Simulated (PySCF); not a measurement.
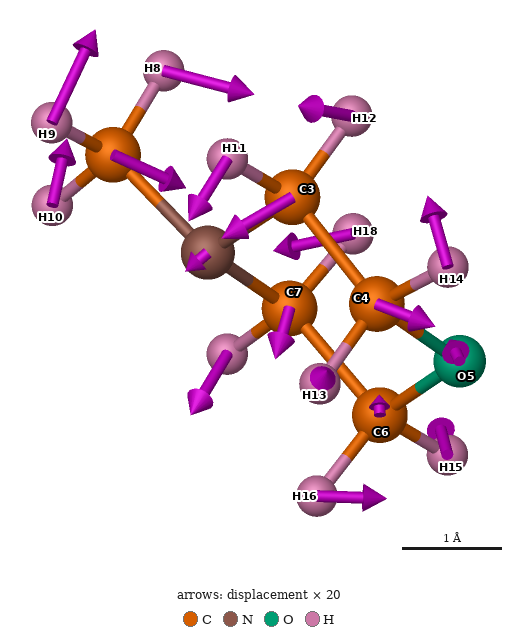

This is a relaxation of C$_{5}$H$_{11}$NO. The starting structure is drawn; purple arrows show the displacements, magnified 20 times. The two geometries are superimposed by the best rigid fit.

Style: ball-and-stick. Shown from a free direction.

The start comes from GFN2-xTB. Its atoms were then displaced at random by about 0.01 Å.

These are results of PySCF, PBE0-D3(BJ)/def2-TZVP geometry optimisation, gas phase, not measurements. 

What happened in the run?

Answer. After 7 geometry steps the energy has fallen by 11.9 kJ/mol. The largest move after the best rigid fit is that of an H atom, 0.054 Å. Largest moves by element: H 0.054 Å, C 0.044 Å, O 0.020 Å, N 0.015 Å. Some distances before and after: C–C 1.480 → 1.513 Å, C–H 1.062 → 1.093 Å, C–N 1.471 → 1.441 Å, C–C 1.541 → 1.513 Å. Among the angles between lasting bonds that change: H–C–H 111.8° → 108.0°, C–C–H 113.0° → 109.3°, O–C–H 103.7° → 106.8°. The run took 15 min on 2 threads of Intel(R) Xeon(R) Processor @ 2.50GHz (shared host).
